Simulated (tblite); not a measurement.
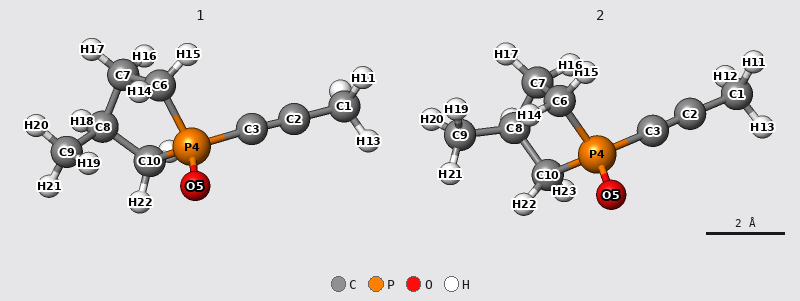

Two geometries of C8H13OP, drawn at one scale. One is the start of a relaxation, the other its converged end. Style: ball-and-stick. Shown at a tilt.

These are results of tblite 0.8.0, GFN2-xTB geometry optimisation, gas phase, not measurements. 

Question: Which one is relaxed?

Answer: Structure 1 is the relaxed one. The largest move after the best rigid fit is that of H19, 1.70 Å. Largest moves by element: H 1.70 Å, C 0.70 Å, O 0.48 Å, P 0.28 Å. Near-neighbour distances that change, for instance: C9–H19 1.135 → 1.088 Å, C7–C8 1.491 → 1.535 Å, C1–C2 1.484 → 1.443 Å, C10–H22 1.125 → 1.090 Å. Among the angles between lasting bonds that change: P4–C6–C7 96.1° → 104.4°, C8–C10–H22 106.1° → 112.4°, C3–P4–C10 111.1° → 105.1°. Groups turn about C8–C9 by about 60°, P4–C10 by about 40°, C8–C10 by about 40°. Over 150 geometry steps the energy falls by 18.6 kcal/mol. The run took 1.4 s on 1 thread of Arm Neoverse V1, with other jobs on the host.
